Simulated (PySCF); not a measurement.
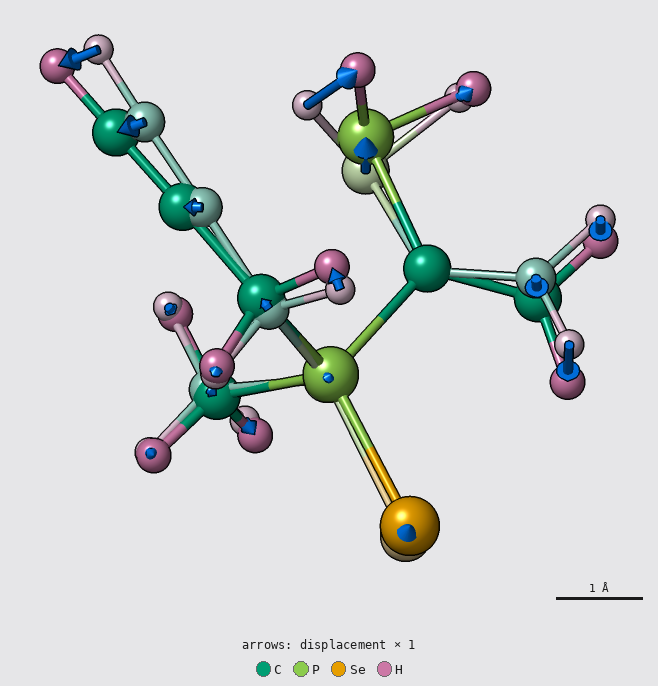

A relaxation of C6H10P2Se. The starting structure is drawn faded, the final one solid; blue arrows show the displacements, at their true length. The two geometries are superimposed by the best rigid fit.

A ball-and-stick model, seen at a tilt.

The start comes from GFN2-xTB. Its atoms were then displaced at random by about 0.01 Å.

Theory: PBE0-D3(BJ)/def2-SVP geometry optimisation, gas phase in PySCF 2.14.0, density-fitted response routines. 

> What happened in the run?

Over 12 geometry steps the energy falls by 24.2 kJ/mol. An H atom moves most after the best rigid fit: 1.06 Å. Largest moves by element: H 1.06 Å, P 0.65 Å, C 0.45 Å, Se 0.31 Å. Some distances before and after: C–H 1.022 → 1.074 Å, C–P 1.812 → 1.858 Å, H–P 1.383 → 1.428 Å, C–H 1.082 → 1.100 Å. Among the angles between lasting bonds that change: H–C–H 115.2° → 118.4°, P–C–H 108.9° → 105.8°, C–P–H 95.3° → 98.2°. Among other motions, groups turn about C–P by about 30°. The run took 6.4 min on 1 thread of Arm Neoverse V1, with other jobs on the host.
